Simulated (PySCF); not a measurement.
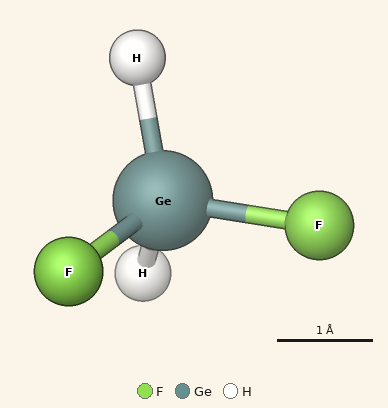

Figure 1. The structure as given in the input (ball-and-stick view, seen at a tilt). Sticks mark near contacts. Bond lengths as drawn: F–Ge 1.75 Å and Ge–H 1.53 Å.

Frequency calculation of GeH₂F₂

System: GeH₂F₂ (difluorogermane).
Method: B3LYP/pcSseg-1 displacements along normal modes, gas phase (PySCF 2.14.0).

The input sets isotopic masses.

**Input**
```
{"job": {"xc": "B3LYP", "basis": "pcSseg-1", "grid": 2, "temperatures": [700, 1000], "kind": "vib", "mass_numbers": [19, 74, 19, 2, 1]}, "charge": 0, "multiplicity": 1}
F     -1.148371     1.201294    -0.223503
Ge    -0.016704    -0.110175    -0.008614
F      1.552941     0.645216     0.103903
H     -0.039982    -0.958122    -1.277496
H     -0.313396    -0.766803     1.336969
```

The first line tells a small driver script what to run in PySCF; the rest is the geometry in Å.

Machine: 1 CPU thread, shared host.

Launched with:
```bash
OMP_NUM_THREADS=1 python <driver script> task.json out
```

**The program's output**
```
mode    cm-1    km/mol   phi_rrr   E(+)/cm-1  E(-)/cm-1
  1    229.65    16.46      14.6      41.90      40.92
  2    483.45    56.05     -15.0      89.66      85.47
  3    501.47     7.09       3.4      94.55      87.25
  4    700.56    76.39    -136.4     121.57     130.89
  5    714.01   118.98       0.2     128.84     128.49
  6    754.55    36.11      -8.1     137.63     135.69
  7    771.26    46.99     -42.9     139.58     139.63
  8   1574.37    38.38    -731.0     258.69     311.30
  9   2211.36    72.55   -1219.2     357.57     444.88
```

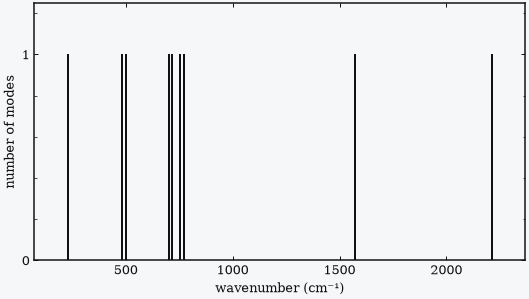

Figure 2. Harmonic vibrational wavenumbers from the force constants; neighbouring modes closer than 9 cm⁻¹ are counted in one stick. 9 modes from 230 to 2211 cm⁻¹, none imaginary.

**Key numbers**

```json
{"quantity": "outcome", "value": "converged"}
{"quantity": "wavenumbers, lowest and highest", "value": "230 and 2211 cm⁻¹"}
{"quantity": "wall time", "value": "75 s"}
{"quantity": "peak memory", "value": "0.45 GiB"}
```

Hardware: one thread of Arm Neoverse V1. The machine was shared with other jobs.
